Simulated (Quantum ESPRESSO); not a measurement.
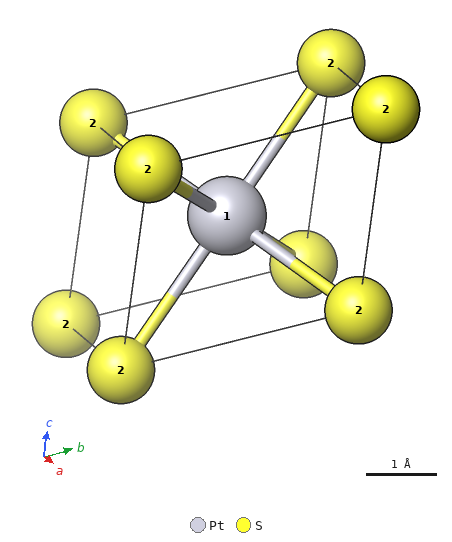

Fig. 1: The input geometry (ball-and-stick view of the cell of the calculation, seen slightly off an axis; atoms are numbered from 1 in the order of the input). An atom can appear more than once, as a periodic image. Near neighbours in the periodic cell (some may lie outside the picture): Pt has 6 S at 2.65 to 2.68 Å; S has 6 Pt at 2.65 to 2.68 Å.

## Run report: PtS, single-point calculation (part 1 of 2)

PtS (2 atoms in the cell), computed with Kohn-Sham DFT of a periodic cell, r2SCAN, PseudoDojo 0.4.1 SR PBE standard, no spin polarisation (Quantum ESPRESSO 7.5).

The structure was built on a prototype by a generator; it need not be a known phase.

**The input**
```
&CONTROL
  calculation = 'scf'
  prefix = 'pwscf'
  outdir = './tmp'
  pseudo_dir = './pseudo'
  tprnfor = .true.
  tstress = .true.
  disk_io = 'nowf'
/
&SYSTEM
  ibrav = 0
  nat = 2
  ntyp = 2
  ecutwfc = 84
  nbnd = 31
  input_dft = 'r2scan'
  occupations = 'smearing'
  smearing = 'mv'
  degauss = 0.00734986
  nosym = .true.
/
&ELECTRONS
  conv_thr = 1d-08
  electron_maxstep = 120
  mixing_beta = 0.5
/
ATOMIC_SPECIES
Pt   195.0840 Pt.upf
S     32.0600 S.upf
CELL_PARAMETERS angstrom
   0.0000000000    2.6675501800    2.6675501800
   2.6675501800    0.0000000000    2.6675501800
   2.6675501800    2.6675501800    0.0000000000
ATOMIC_POSITIONS crystal
Pt     0.4958050000    0.5036230000    0.4990860000
S     -0.0004320000   -0.0009790000   -0.0027970000
K_POINTS automatic
4 4 4 0 0 0
```

Command:
```bash
OMP_NUM_THREADS=1 pw.x -in pw.in > pw.out
```

**The program's output**
```
This program is part of the open-source Quantum ESPRESSO suite
     for quantum simulation of materials; please cite
         "P. Giannozzi et al., J. Phys.:Condens. Matter 21 395502 (2009);
         "P. Giannozzi et al., J. Phys.:Condens. Matter 29 465901 (2017);
         "P. Giannozzi et al., J. Chem. Phys. 152 154105 (2020);
          URL
     in publications or presentations arising from this work. More details at

     IMPORTANT: XC functional enforced from input :
     Exchange-correlation= R2SCAN
                           (   0   0   0   0   0 497 498)
     Any further DFT definition will be discarded
     Please, verify this is what you really want

     Message from routine setup :
     BEWARE: nonlinear core correction is not consistent with meta-GGA

     G-vector sticks info
     --------------------
     sticks:   dense  smooth     PW     G-vecs:    dense   smooth      PW
     Sum        1165    1165    349                26565    26565    4285

     Using Slab Decomposition

     bravais-lattice index     =            0
     lattice parameter (alat)  =       7.1290  a.u.
     unit-cell volume          =     256.1913 (a.u.)^3
     number of atoms/cell      =            2
     number of atomic types    =            2
     number of electrons       =        24.00
     number of Kohn-Sham states=           31
     kinetic-energy cutoff     =      84.0000  Ry
     charge density cutoff     =     336.0000  Ry
     scf convergence threshold =      1.0E-08
     mixing beta               =       0.5000
     number of iterations used =            8  plain     mixing
     Exchange-correlation= R2SCAN
                           (   0   0   0   0   0 497 498)

     celldm(1)=   7.128965  celldm(2)=   0.000000  celldm(3)=   0.000000
     celldm(4)=   0.000000  celldm(5)=   0.000000  celldm(6)=   0.000000

     crystal axes: (cart. coord. in units of alat)
               a(1) = (   0.000000   0.707107   0.707107 )
               a(2) = (   0.707107   0.000000   0.707107 )
               a(3) = (   0.707107   0.707107   0.000000 )

     reciprocal axes: (cart. coord. in units 2 pi/alat)
               b(1) = ( -0.707107  0.707107  0.707107 )
               b(2) = (  0.707107 -0.707107  0.707107 )
               b(3) = (  0.707107  0.707107 -0.707107 )

     PseudoPot. # 1 for Pt read from file:
     Pt.upf
     Pseudo is Norm-conserving + core correction, Zval = 18.0
     Generated using ONCVPSP code by D. R. Hamann
     Using radial grid of 1374 points,  8 beta functions with:
                l(1) =   0
                l(2) =   0
                l(3) =   1
                l(4) =   1
                l(5) =   2
                l(6) =   2
                l(7) =   3
                l(8) =   3

     PseudoPot. # 2 for S  read from file:
     S.upf
     Pseudo is Norm-conserving + core correction, Zval =  6.0
     Generated using ONCVPSP code by D. R. Hamann
     Using radial grid of 1146 points,  6 beta functions with:
                l(1) =   0
                l(2) =   0
                l(3) =   1
                l(4) =   1
                l(5) =   2
                l(6) =   2

     atomic species   valence    mass     pseudopotential
     Pt               18.00   195.08400     Pt( 1.00)
     S                 6.00    32.06000     S ( 1.00)

     No symmetry found

   Cartesian axes

     site n.     atom                  positions (alat units)
         1        Pt     tau(   1) = (   0.7090223   0.7034942   0.7067023  )
         2        S      tau(   2) = (  -0.0026700  -0.0022832  -0.0009977  )

     number of k points=    36  Marzari-Vanderbilt smearing, width (Ry)=  0.0073
                       cart. coord. in units 2pi/alat
        k(    1) = (   0.0000000   0.0000000   0.0000000), wk =   0.0312500
        k(    2) = (   0.1767767   0.1767767  -0.1767767), wk =   0.0625000
        k(    3) = (  -0.3535534  -0.3535534   0.3535534), wk =   0.0312500
        k(    4) = (   0.1767767  -0.1767767   0.1767767), wk =   0.0625000
        k(    5) = (   0.3535534   0.0000000   0.0000000), wk =   0.0625000
        k(    6) = (  -0.1767767  -0.5303301   0.5303301), wk =   0.0625000
        k(    7) = (   0.0000000  -0.3535534   0.3535534), wk =   0.0625000
        k(    8) = (  -0.3535534   0.3535534  -0.3535534), wk =   0.0312500
        k(    9) = (  -0.1767767   0.5303301  -0.5303301), wk =   0.0625000
        k(   10) = (  -0.7071068   0.0000000   0.0000000), wk =   0.0312500
        k(   11) = (  -0.1767767   0.1767767   0.1767767), wk =   0.0625000
        k(   12) = (   0.0000000   0.3535534   0.0000000), wk =   0.0625000
        k(   13) = (  -0.5303301  -0.1767767   0.5303301), wk =   0.0625000
        k(   14) = (  -0.3535534   0.0000000   0.3535534), wk =   0.0625000
        k(   15) = (   0.0000000   0.0000000   0.3535534), wk =   0.0625000
        k(   16) = (   0.1767767   0.1767767   0.1767767), wk =   0.0625000
        k(   17) = (  -0.3535534  -0.3535534   0.7071068), wk =   0.0625000
        k(   18) = (  -0.1767767  -0.1767767   0.5303301), wk =   0.0625000
        k(   19) = (  -0.5303301   0.5303301  -0.1767767), wk =   0.0625000
        k(   20) = (  -0.3535534   0.7071068  -0.3535534), wk =   0.0625000
        k(   21) = (  -0.8838835   0.1767767   0.1767767), wk =   0.0625000
        k(   22) = (  -0.7071068   0.3535534   0.0000000), wk =   0.0625000
        k(   23) = (  -0.3535534   0.3535534   0.0000000), wk =   0.0625000
        k(   24) = (  -0.1767767   0.5303301  -0.1767767), wk =   0.0625000
        k(   25) = (  -0.7071068   0.0000000   0.3535534), wk =   0.0625000
        k(   26) = (  -0.5303301   0.1767767   0.1767767), wk =   0.0625000
        k(   27) = (   0.3535534  -0.3535534  -0.3535534), wk =   0.0312500
        k(   28) = (   0.5303301  -0.1767767  -0.5303301), wk =   0.0625000
        k(   29) = (   0.0000000  -0.7071068   0.0000000), wk =   0.0312500
        k(   30) = (   0.5303301  -0.5303301  -0.1767767), wk =   0.0625000
        k(   31) = (   0.7071068  -0.3535534  -0.3535534), wk =   0.0625000
        k(   32) = (   0.1767767  -0.8838835   0.1767767), wk =   0.0625000
        k(   33) = (   0.3535534  -0.7071068   0.0000000), wk =   0.0625000
        k(   34) = (   0.0000000   0.0000000  -0.7071068), wk =   0.0312500
        k(   35) = (   0.1767767   0.1767767  -0.8838835), wk =   0.0625000
        k(   36) = (  -0.3535534  -0.3535534  -0.3535534), wk =   0.0312500

     Dense  grid:    26565 G-vectors     FFT dimensions: (  45,  45,  45)

     WARNING: libxc functional with ID  497 depends
      on external parameters: check the user_guide of
      QE if you need to modify them or to check their
      default values.

     WARNING: libxc functional with ID  498 depends
      on external parameters: check the user_guide of
      QE if you need to modify them or to check their
      default values.

     Initial potential from superposition of free atoms

     starting charge      23.9998, renormalised to      24.0000
     Starting wfcs are   14 randomized atomic wfcs +   17 random wfcs

     Self-consistent Calculation

     iteration #  1     ecut=    84.00 Ry     beta= 0.50
     Davidson diagonalization with overlap
     ethr =  1.00E-02,  avg # of iterations =  7.3

     total energy              =    -257.97461693 Ry
     estimated scf accuracy    <      29.06046386 Ry

     iteration #  2     ecut=    84.00 Ry     beta= 0.50
     Davidson diagonalization with overlap
     ethr =  1.00E-02,  avg # of iterations =  1.0

     total energy              =    -257.98444688 Ry
     estimated scf accuracy    <       5.63994744 Ry

     iteration #  3     ecut=    84.00 Ry     beta= 0.50
     Davidson diagonalization with overlap
     ethr =  1.00E-02,  avg # of iterations =  1.0

     total energy              =    -258.04240257 Ry
     estimated scf accuracy    <       3.72450094 Ry

     iteration #  4     ecut=    84.00 Ry     beta= 0.50
     Davidson diagonalization with overlap
     ethr =  1.00E-02,  avg # of iterations =  1.0

     total energy              =    -258.21110884 Ry
     estimated scf accuracy    <       0.01027807 Ry

     iteration #  5     ecut=    84.00 Ry     beta= 0.50
     Davidson diagonalization with overlap
     ethr =  4.28E-05,  avg # of iterations =  5.8

     total energy              =    -258.21151862 Ry
     estimated scf accuracy    <       0.00169532 Ry

     iteration #  6     ecut=    84.00 Ry     beta= 0.50
     Davidson diagonalization with overlap
     ethr =  7.06E-06,  avg # of iterations =  4.3

     total energy              =    -258.21084809 Ry
     estimated scf accuracy    <       0.00012966 Ry

     iteration #  7     ecut=    84.00 Ry     beta= 0.50
     Davidson diagonalization with overlap
     ethr =  5.40E-07,  avg # of iterations =  2.6

     total energy              =    -258.21083814 Ry
     estimated scf accuracy    <       0.00000379 Ry

     iteration #  8     ecut=    84.00 Ry     beta= 0.50
     Davidson diagonalization with overlap
     ethr =  1.58E-08,  avg # of iterations =  2.0

     total energy              =    -258.21099302 Ry
     estimated scf accuracy    <       0.00000061 Ry

     iteration #  9     ecut=    84.00 Ry     beta= 0.50
     Davidson diagonalization with overlap
     ethr =  2.52E-09,  avg # of iterations =  2.0

     total energy              =    -258.21101604 Ry
     estimated scf accuracy    <       0.00000014 Ry

     iteration # 10     ecut=    84.00 Ry     beta= 0.50
     Davidson diagonalization with overlap
     ethr =  5.74E-10,  avg # of iterations =  1.0

     End of self-consistent calculation

          k = 0.0000 0.0000 0.0000 (  3383 PWs)   bands (ev):

   -83.7145 -38.9851 -38.9845 -38.9845  -2.2492   9.6265   9.6269   9.6310
     9.6863   9.6964  10.7650  10.7654  10.7711  14.1375  23.7991  24.0516
    24.0521  24.0789  27.0613  27.0741  27.0752  27.8711  27.8839  33.0599
    41.3454  41.3455  41.3481  42.2268  42.2273  42.2499  42.7381

          k = 0.1768 0.1768-0.1768 (  3353 PWs)   bands (ev):

   -83.7143 -38.9920 -38.9860 -38.9855  -1.6340   7.2927   8.0424   8.0438
    10.0802  10.0805  10.6068  13.1772  13.1784  16.8995  20.3517  21.7587
    21.7601  25.1494  25.1551  25.4261  29.3811  32.7265  32.7287  34.5893
    36.0604  36.0605  39.7750  41.9410  41.9461  43.1185  43.5613

          k =-0.3536-0.3536 0.3536 (  3316 PWs)   bands (ev):

   -83.7140 -38.9994 -38.9870 -38.9866  -0.8162   5.3592   7.2996   7.2999
    10.5973  10.5975  11.0636  15.0711  15.0752  16.5673  19.2932  19.2944
    20.7508  25.3308  25.3311  27.3817  29.1590  33.2147  33.2167  35.1690
    36.0043  36.0047  39.2824  41.7667  41.7688  43.5363  44.6126

          k = 0.1768-0.1768 0.1768 (  3353 PWs)   bands (ev):

   -83.7143 -38.9921 -38.9859 -38.9855  -1.6340   7.2937   8.0416   8.0423
    10.0804  10.0807  10.6080  13.1773  13.1782  16.8999  20.3511  21.7588
    21.7600  25.1517  25.1550  25.4234  29.3816  32.7267  32.7289  34.5900
    36.0595  36.0596  39.7751  41.9434  41.9448  43.1150  43.5628

          k = 0.3536 0.0000 0.0000 (  3359 PWs)   bands (ev):

   -83.7142 -38.9919 -38.9873 -38.9873  -1.5489   6.8212   9.1324   9.1343
     9.2209   9.9240  11.4561  11.4565  12.0411  16.9740  20.4534  21.9214
    22.8430  22.8431  28.2234  28.9523  30.1190  30.1327  30.1450  34.9914
    36.6776  36.6787  36.9678  40.3429  42.0716  42.9058  42.9066

          k =-0.1768-0.5303 0.5303 (  3323 PWs)   bands (ev):

   -83.7140 -38.9969 -38.9906 -38.9884  -0.9437   6.4290   7.5504   7.9269
    10.0016  10.7032  10.9799  12.7223  12.9558  15.8598  19.7820  21.8907
    22.2701  25.9459  26.3992  28.6127  29.8453  30.9131  33.1310  35.1061
    35.9267  37.2657  37.3048  38.8689  40.5058  42.7019  43.6615

          k = 0.0000-0.3536 0.3536 (  3318 PWs)   bands (ev):

   -83.7140 -38.9950 -38.9913 -38.9866  -1.0340   6.1633   7.4438   7.9276
    10.3042  10.6242  11.1807  11.5881  14.8597  18.0257  19.1843  20.5278
    20.6469  24.2762  26.8663  29.8891  30.0048  31.3442  32.4438  32.8632
    37.0867  37.9557  38.3348  38.9001  42.3989  42.9511  43.7881

          k =-0.3536 0.3536-0.3536 (  3316 PWs)   bands (ev):

   -83.7140 -38.9994 -38.9870 -38.9866  -0.8163   5.3595   7.2987   7.2997
    10.5974  10.5975  11.0640  15.0746  15.0761  16.5645  19.2926  19.2935
    20.7509  25.3304  25.3315  27.3815  29.1601  33.2155  33.2162  35.1685
    36.0044  36.0055  39.2795  41.7652  41.7675  43.5404  44.6160

          k =-0.1768 0.5303-0.5303 (  3323 PWs)   bands (ev):

   -83.7140 -38.9970 -38.9905 -38.9884  -0.9438   6.4292   7.5498   7.9267
    10.0014  10.7033  10.9804  12.7226  12.9565  15.8597  19.7813  21.8905
    22.2701  25.9458  26.3991  28.6125  29.8464  30.9139  33.1316  35.1030
    35.9257  37.2677  37.3049  38.8702  40.5041  42.7008  43.6614

          k =-0.7071 0.0000 0.0000 (  3306 PWs)   bands (ev):
```

Time and hardware: the r2SCAN single point behind this (2 atoms in its input) needed 3.8 min of wall time on one thread of Arm Neoverse V2. The host was shared with other jobs.
